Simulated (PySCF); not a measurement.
# TaN: what the fields show

```tsv
atom	x (Å)	y (Å)	z (Å)
Ta	0.0000	0.0000	-0.1197
N	0.0000	0.0000	1.5463
```

Core potentials replace the inner electrons of Ta.

Method: PySCF, PBE0/def2-TZVPP, non-relativistic Hamiltonian with scalar-relativistic core potentials where named, at a bond length of 1.666 Å.

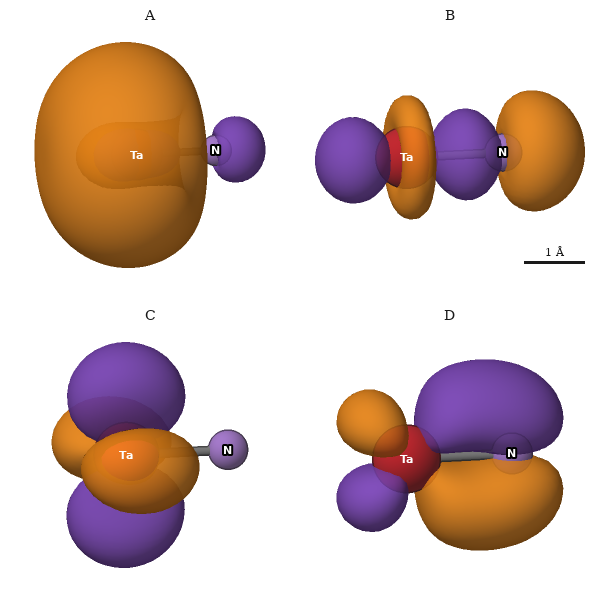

Figure 1. Four frontier orbitals, each drawn at the value that holds 80 % of its norm (orange and purple are the two phases), in no order; of a degenerate pair one member is drawn.

Question: Name the orbitals and rank them from lowest to highest energy.

Answer: Orbital D: π, occupied, −8.67 eV; bonding, with no node between the atoms.
Orbital B: σ, occupied, −8.18 eV; shared between the atoms (Ta 35 %, N 65 %).
Orbital A: σ, occupied, −6.24 eV; mainly on Ta (95 %).
Orbital C: δ, empty, −3.41 eV; almost wholly on Ta.

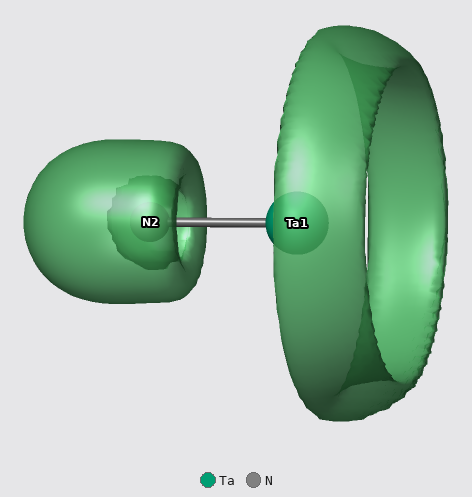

Figure 2. Isosurface of the ELF at 0.75 (green), seen from one side. Only the valence region is drawn (cores and ρ < 0.01 e/Å³ removed).

Question: Describe the localisation domains.

Answer: At this value the surface marks out one lobe on N, pointing away from the bonds (lone pairs) and one region wrapped around Ta (its valence shell).


Ta–N (1.67 Å): the ELF peaks at about 0.80 in the valence shell of N, 0.6 Å from its nucleus, and is about 0.50 at the midpoint.

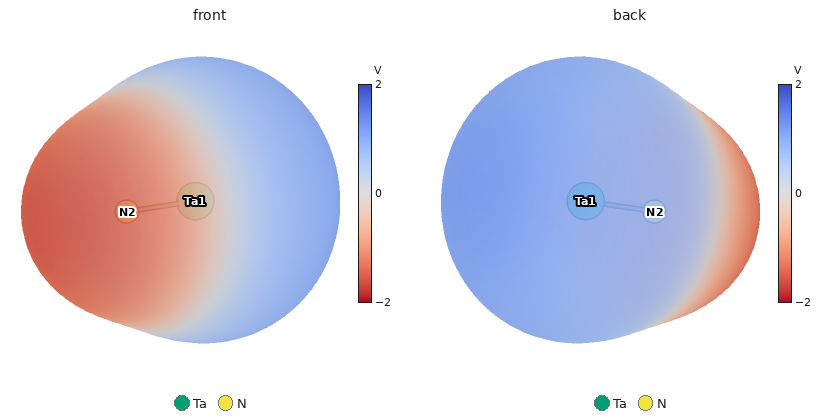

Figure 3. The molecular electrostatic potential painted on the density surface at 0.001 e/bohr³, seen from the front and from behind; the colour scale runs from red (negative) to blue (positive).

Question: Which sites attract a positive test charge, and which a negative one?

Answer: A positive charge is drawn to the negative regions and a negative charge to the positive ones. The most negative region (about −1.6 V) lies over N2, the most positive (about +1.2 V) over Ta1. N2 is a likely acceptor of a hydrogen bond.

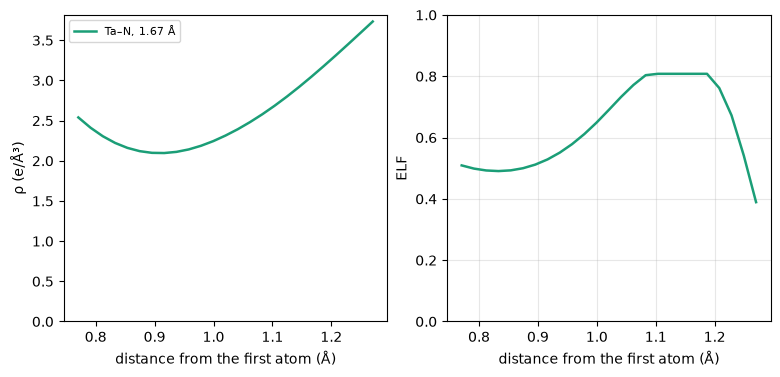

Figure 4. Electron density and ELF along straight lines between neighbouring atoms. The curves leave out the atomic cores.

Question: What can be read from the curves?

Answer: Ta–N (1.67 Å): ρ at the midpoint is about 2.2 e/Å³; the ELF peaks at about 0.80 in the valence shell of N, 0.6 Å from its nucleus, and is about 0.50 at the midpoint.
